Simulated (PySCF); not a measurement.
**Run report: Ge₂H₄O, EPR calculation**

The run: EPR calculation of Ge₂H₄O, multiplicity 3, SMILES [GeH][O][GeH3]. Method and program: UKS B3LYP, IGLO-III on O, def2-TZVP-core on Ge, pcH-1 on H, non-relativistic, mean-field spin-orbit, GIAO (PySCF 2.14.0).

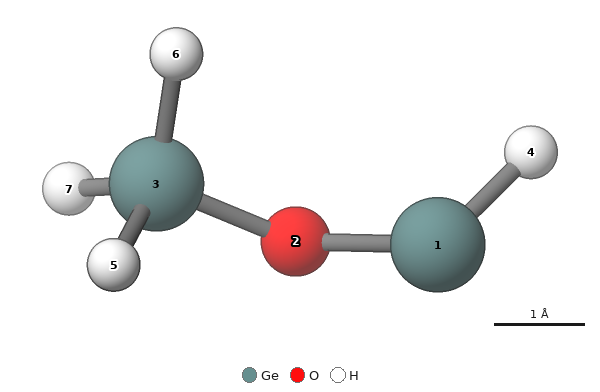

**Figure 1.** The structure as given in the input (ball-and-stick view, seen at a tilt; atoms are numbered from 1 in the order of the input). Sticks mark near contacts. Bond lengths as drawn: Ge–H 1.54 to 1.56 Å and Ge–O 1.78 to 1.79 Å.

## Input
```
{"job": {"kind": "epr"}, "charge": 0, "multiplicity": 3}
Ge     2.116327    -0.207419    -0.302053
O      0.554879     0.647351    -0.396187
Ge    -1.079712    -0.035527    -0.120691
H      2.970455     0.163929     0.954983
H     -1.403759    -1.025614    -1.254431
H     -1.100750    -0.749464     1.244370
H     -2.026807     1.172752    -0.148833
```

The first line tells a small driver script what to run in PySCF; the rest is the geometry in Å.

Machine: 1 CPU thread, shared host.

Run as:
```bash
OMP_NUM_THREADS=1 python <driver script> task.json out
```

## The program's output
```
UKS, coarse grid
  cycle   1  E = -4231.46500493  |g| = 1.96e+00
  cycle   2  E = -4229.65758528  |g| = 2.31e+00
  cycle   3  E = -4231.08076536  |g| = 1.31e+00
  cycle   4  E = -4231.71748856  |g| = 2.49e-01
  cycle   5  E = -4231.72904360  |g| = 1.26e-01
  cycle   6  E = -4231.73285973  |g| = 1.73e-02
  cycle   7  E = -4231.73296467  |g| = 8.74e-03
  cycle   8  E = -4231.73297858  |g| = 1.68e-03
  cycle   9  E = -4231.73298330  |g| = 8.88e-04
UKS, final grid
  cycle   1  E = -4231.73303016  |g| = 9.80e-04
  cycle   2  E = -4231.73302851  |g| = 2.37e-03
  cycle   3  E = -4231.73303058  |g| = 1.35e-04
  cycle   4  E = -4231.73303059  |g| = 8.23e-05
  cycle   5  E = -4231.73303060  |g| = 2.25e-05
E = -4231.73303060 Eh   <S^2> = 2.0041 (exact 2.0000)
g shifts (ppm)      1          2          3
  rmc          -166       -166       -166
  gc             30         22         -9
  oz_so      -16667      -1463       1348
  total      -16803      -1606       1173
hyperfine (MHz)  atom isotope    a_iso     a_fc   dipolar eigenvalues
    0  73Ge    -188.13    -192.25    -30.88     -0.36     31.24
    1   17O     -22.73     -22.34    -24.35      4.72     19.63
    2  73Ge      -8.68      -8.71     -0.55      0.25      0.30
    3    1H     240.06     240.03     -6.30      1.62      4.67
    4    1H      -0.22      -0.22     -1.52     -1.13      2.65
    5    1H       0.08       0.07     -1.69     -1.06      2.75
    6    1H       5.71       5.72     -1.08     -0.95      2.04
zero-field splitting (cm-1)  D = -11.9729  E = -0.6368  (spin-spin -0.1279, spin-orbit -12.0995)
```

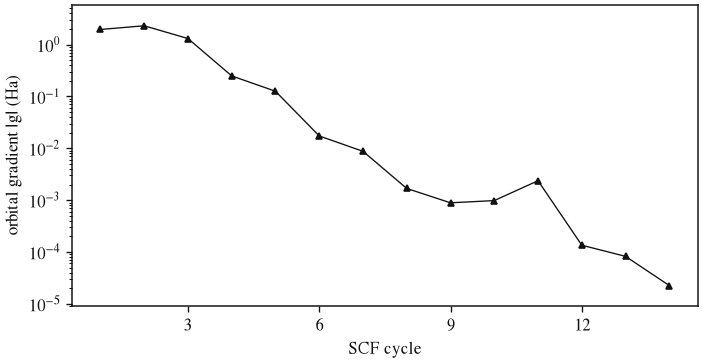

**Figure 2.** Convergence of the self-consistent field: orbital gradient |g| against the SCF cycle. All cycles printed in the log are drawn one after another.

## Results in brief

| quantity | value |
| --- | --- |
| outcome | converged |
| total energy | −4231.733031 hartree |
| ⟨S²⟩ | 2.004 |
| isotropic g | 1.9966 |
| wall time | 3.1 min |
| peak memory | 0.88 GiB |

Hardware used: one thread of Arm Neoverse V1. The machine was shared with other jobs.
